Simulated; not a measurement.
# YAu (CsCl type): the equilibrium volume

Aim: the volume at which the pressure of YAu (CsCl type) vanishes.

Computed with an electronic-structure code (DFT PBE, scalar-relativistic, plane waves, PAW, unless a step's input says otherwise).

### 1 The starting structure

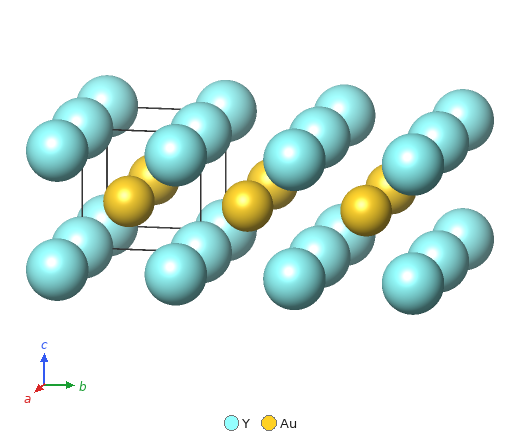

The starting structure, seen slightly off an axis (yttrium light teal, gold amber). 2×3×1 cells are drawn. Atoms on the faces are drawn again on the opposite ones.

As a file:

```xyz
2
Lattice="3.5708 0.0000 0.0000 0.0000 3.5708 0.0000 0.0000 0.0000 3.5708" Properties=species:S:1:pos:R:3 pbc="T T T"
Y     0.0000    0.0000    0.0000
Au    1.7854    1.7854    1.7854
```

### 2 At the starting volume

input.yaml reads:

```yaml
crystal:
  lattice:
    - [3.5708238519, 0.0, 0.0]
    - [0.0, 3.5708238519, 0.0]
    - [0.0, 0.0, 3.5708238519]
  atoms:
    - { symbol: "Y", position: [0.0, 0.0, 0.0] }
    - { symbol: Au, position: [0.5, 0.5, 0.5] }
basis:
  ecutwfc: 420
  ecutrho_ratio: 4
kpoints:
  mp_grid: { grid: [10, 10, 10] }
hamiltonian:
  xc: pbe
scf:
  occupations: { method: gaussian, width: 0.05 }
output:
  forces: true
  stress: true
  eigenvalues: true
```

On the command line:

```sh
$ dft run input.yaml --threads 8 --pin off --max-ram 15360MiB --backend cpu --events-out ev --progress --plain --runs-dir out
```

Output (excerpt; [...] marks lines left out):

```text
Warning: RAYON_NUM_THREADS=8 ignored (pool sized by the plan → 8); use --threads N
[...]
Pseudopotentials: kind: paw
Pseudopotential: Y, paw, valence charge 11, recommended cutoff 420 eV (normal), Y.paw
Pseudopotential: Au, paw, valence charge 19, recommended cutoff 420 eV (normal), Au.paw
Functional definition: PBE
[...]
Crystal: 2 atoms, lattice volume = 45.531 Å³
Basis set: ecut = 420 eV, 895 PW (Γ), exchange–correlation on 48×48×48 points (8 copies of the dense FFT grid, shifted against one another)
Bands: 19, of which v1, the nominal top of the filled ones, is band 15 counted from 1 (14 counted from 0)
Symmetry: 48 space group operations
Space group: Pm-3m (ITA 221), of the structure as read, at distance tolerance 3.6e-5 Å
k-points: 56 of 1000
[...]
SCF iter   1: F=—  HF=-16999.739295 eV  |F-HF|=—  |Δ(HF+E_count)|=         —  Δρ=1.59e-3  dr2=1.42e-3  ethr=1.77e-3  ⟨swp⟩=5.1  Hψ=4328  notcnv=0
[...]
SCF iter   6: F=-16999.740502 eV  HF=-16999.740502 eV  |F-HF|=4.33e-10  |Δ(HF+E_count)|=   2.90e-9  Δρ=2.44e-6  dr2=2.32e-9  ethr=1.77e-10  ⟨swp⟩=2.8  Hψ=3705  notcnv=0
[...]
SCF converged after 6 iterations
Free energy (F): -16999.740502 eV
[...]
E sigma→0 (E₀):  -16999.740231 eV
Entropy (-TS):   -0.000542 eV (-0.271 meV/atom)
Fermi energy:    15.023432 eV
[...]
--- Forces (eV/Å), atoms counted from 1 ---
  atom   1  Y     -0.00000000     0.00000000     0.00000000
  atom   2  Au     0.00000000    -0.00000000     0.00000000
[...]
--- Stress (GPa, compression-positive) ---
        2.825997       0.000000       0.000000
        0.000000       2.825997       0.000000
        0.000000       0.000000       2.825997
  P = ⅓ Tr σ = 2.8260 GPa (28.260 kbar)
--- Band table (eV; the first three rows and the last of 56) ---
  k-point 0: bands = ["-91.0927", "-42.4946", "-42.4946", "-42.4946", "-28.0365", "-7.8921", "-7.8921", "-7.8921", "7.4952", "9.3795", "9.3795", "10.5962", "10.5962", "10.5962", "15.9119", "15.9119", "19.4324", "19.4324", "19.4324"]
[...]
```

Wall time 0.43 s (8 threads of Arm Neoverse V2, shared host); peak memory 0.38 GiB.

This gives: volume 22.765 Å³/atom, pressure 2.83 GPa, no gap.

### 3 Next volume: 23.194 Å³/atom

input.yaml, as its differences from that of step 2:

```diff
@@ -2,5 +2,5 @@
   lattice:
-    - [3.5708238519, 0.0, 0.0]
-    - [0.0, 3.5708238519, 0.0]
-    - [0.0, 0.0, 3.5708238519]
+    - [3.5931092311, 0.0, 0.0]
+    - [0.0, 3.5931092311, 0.0]
+    - [0.0, 0.0, 3.5931092311]
   atoms:
```

On the command line:

```sh
$ dft run input.yaml --threads 8 --pin off --max-ram 15360MiB --backend cpu --events-out ev --progress --plain --runs-dir out
```

Output (excerpt; [...] marks lines left out):

```text
Warning: RAYON_NUM_THREADS=8 ignored (pool sized by the plan → 8); use --threads N
[...]
Pseudopotentials: kind: paw
Pseudopotential: Y, paw, valence charge 11, recommended cutoff 420 eV (normal), Y.paw
Pseudopotential: Au, paw, valence charge 19, recommended cutoff 420 eV (normal), Au.paw
Functional definition: PBE
[...]
Crystal: 2 atoms, lattice volume = 46.389 Å³
Basis set: ecut = 420 eV, 925 PW (Γ), exchange–correlation on 50×50×50 points (8 copies of the dense FFT grid, shifted against one another)
Bands: 19, of which v1, the nominal top of the filled ones, is band 15 counted from 1 (14 counted from 0)
Symmetry: 48 space group operations
Space group: Pm-3m (ITA 221), of the structure as read, at distance tolerance 3.6e-5 Å
k-points: 56 of 1000
[...]
SCF iter   1: F=—  HF=-16999.749685 eV  |F-HF|=—  |Δ(HF+E_count)|=         —  Δρ=1.60e-3  dr2=1.59e-3  ethr=1.77e-3  ⟨swp⟩=5.1  Hψ=4319  notcnv=0
[...]
SCF iter   6: F=-16999.750813 eV  HF=-16999.750813 eV  |F-HF|=2.06e-9  |Δ(HF+E_count)|=   8.19e-9  Δρ=3.66e-6  dr2=6.86e-9  ethr=3.33e-10  ⟨swp⟩=4.5  Hψ=3440  notcnv=0
[...]
SCF converged after 6 iterations
Free energy (F): -16999.750813 eV
[...]
E sigma→0 (E₀):  -16999.750546 eV
Entropy (-TS):   -0.000533 eV (-0.267 meV/atom)
Fermi energy:    14.694901 eV
[...]
--- Forces (eV/Å), atoms counted from 1 ---
  atom   1  Y      0.00000000     0.00000000    -0.00000000
  atom   2  Au    -0.00000000     0.00000000    -0.00000000
[...]
--- Stress (GPa, compression-positive) ---
        1.052938       0.000000       0.000000
        0.000000       1.052938       0.000000
        0.000000       0.000000       1.052938
  P = ⅓ Tr σ = 1.0529 GPa (10.529 kbar)
--- Band table (eV; the first three rows and the last of 56) ---
  k-point 0: bands = ["-91.3735", "-42.7747", "-42.7747", "-42.7747", "-28.4247", "-8.2803", "-8.2803", "-8.2803", "7.2531", "9.1465", "9.1465", "10.3181", "10.3181", "10.3181", "15.5623", "15.5623", "19.0076", "19.0076", "19.0076"]
[...]
```

Run time: 0.5 s. Hardware: 8 threads of Arm Neoverse V2, shared host; peak memory 0.38 GiB.

Read off: volume 23.194 Å³/atom, pressure 1.05 GPa, no gap.

### 4 Volume 23.471 Å³/atom

input.yaml, as its differences from that of step 3:

```diff
@@ -2,5 +2,5 @@
   lattice:
-    - [3.5931092311, 0.0, 0.0]
-    - [0.0, 3.5931092311, 0.0]
-    - [0.0, 0.0, 3.5931092311]
+    - [3.6073596516, 0.0, 0.0]
+    - [0.0, 3.6073596516, 0.0]
+    - [0.0, 0.0, 3.6073596516]
   atoms:
```

On the command line:

```sh
$ dft run input.yaml --threads 8 --pin off --max-ram 15360MiB --backend cpu --events-out ev --progress --plain --runs-dir out
```

Output (excerpt; [...] marks lines left out):

```text
Warning: RAYON_NUM_THREADS=8 ignored (pool sized by the plan → 8); use --threads N
[...]
Pseudopotentials: kind: paw
Pseudopotential: Y, paw, valence charge 11, recommended cutoff 420 eV (normal), Y.paw
Pseudopotential: Au, paw, valence charge 19, recommended cutoff 420 eV (normal), Au.paw
Functional definition: PBE
[...]
Crystal: 2 atoms, lattice volume = 46.943 Å³
Basis set: ecut = 420 eV, 925 PW (Γ), exchange–correlation on 50×50×50 points (8 copies of the dense FFT grid, shifted against one another)
Bands: 19, of which v1, the nominal top of the filled ones, is band 15 counted from 1 (14 counted from 0)
Symmetry: 48 space group operations
Space group: Pm-3m (ITA 221), of the structure as read, at distance tolerance 3.6e-5 Å
k-points: 56 of 1000
[...]
SCF iter   1: F=—  HF=-16999.751492 eV  |F-HF|=—  |Δ(HF+E_count)|=         —  Δρ=1.62e-3  dr2=1.71e-3  ethr=1.77e-3  ⟨swp⟩=5.1  Hψ=4335  notcnv=0
[...]
SCF iter   6: F=-16999.752610 eV  HF=-16999.752610 eV  |F-HF|=7.61e-9  |Δ(HF+E_count)|=   2.36e-8  Δρ=4.47e-6  dr2=1.22e-8  ethr=3.33e-10  ⟨swp⟩=4.6  Hψ=3458  notcnv=0
[...]
SCF converged after 6 iterations
Free energy (F): -16999.752610 eV
[...]
E sigma→0 (E₀):  -16999.752338 eV
Entropy (-TS):   -0.000545 eV (-0.273 meV/atom)
Fermi energy:    14.488695 eV
[...]
--- Forces (eV/Å), atoms counted from 1 ---
  atom   1  Y      0.00000000     0.00000000    -0.00000000
  atom   2  Au     0.00000000    -0.00000000    -0.00000000
[...]
--- Stress (GPa, compression-positive) ---
       -0.001764       0.000000       0.000000
        0.000000      -0.001764       0.000000
        0.000000       0.000000      -0.001764
  P = ⅓ Tr σ = -0.0018 GPa (-0.018 kbar)
--- Band table (eV; the first three rows and the last of 56) ---
  k-point 0: bands = ["-91.5494", "-42.9503", "-42.9503", "-42.9503", "-28.6686", "-8.5242", "-8.5242", "-8.5242", "7.1020", "9.0000", "9.0000", "10.1436", "10.1436", "10.1436", "15.3430", "15.3430", "18.7410", "18.7410", "18.7410"]
[...]
```

It took 0.55 s on 8 threads of Arm Neoverse V2, shared host; peak memory 0.39 GiB.

Result: volume 23.471 Å³/atom, pressure 0.00 GPa, metallic.

### 5 Pressure against volume so far

| step | level | mesh | relaxed | volume (Å³/atom) | pressure (GPa) |
| --- | --- | --- | --- | --- | --- |
| 2 | PBE | 10×10×10 | nothing | 22.765 | 2.83 |
| 3 | PBE | 10×10×10 | nothing | 23.194 | 1.05 |
| 4 | PBE | 10×10×10 | nothing | 23.471 | 0.00 |

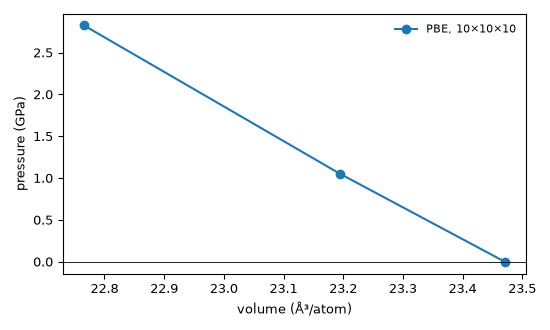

Pressure against volume, run by run.

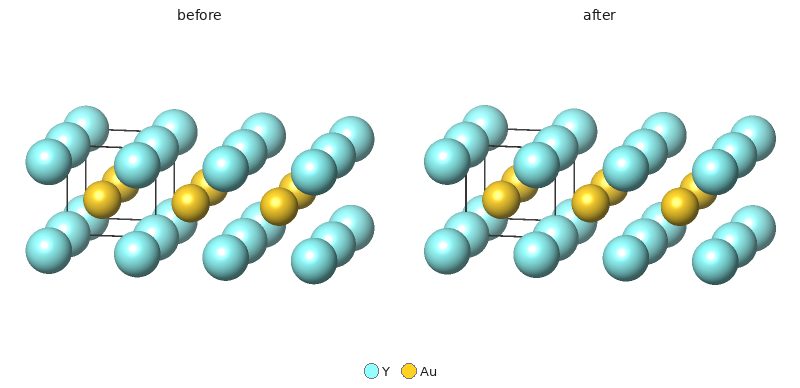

The structure before (left) and after (right), at one scale.

The cell before and after:

| cell as typed | before | after | change |
| --- | --- | --- | --- |
| a (Å) | 3.571 | 3.607 | +1.0 % |
| b (Å) | 3.571 | 3.607 | +1.0 % |
| c (Å) | 3.571 | 3.607 | +1.0 % |
| volume (Å³/atom) | 22.765 | 23.471 | +3.1 % |
| shortest distance (Å) | 3.092 | 3.124 | +1.0 % |
| space group | Pm-3m | Pm-3m | same |

### 6 Outcome

```
         quantity                                                                      value
           volume                                                             23.471 Å³/atom
         pressure                                                                   0.00 GPa
conventional cell  a = 3.607 Å, b = 3.607 Å, c = 3.607 Å, α = 90.00°, β = 90.00°, γ = 90.00°
  gap on the mesh                                                               none (metal)
```

In words: From the first run shown, the volume went from 22.77 to 23.47 Å³/atom (+3.1 %) in 3 runs, where the pressure is zero within 0.01 GPa. Spin–orbit coupling is left out, though the cell holds Au; in elements this heavy it can shift levels and gaps by tenths of an eV.
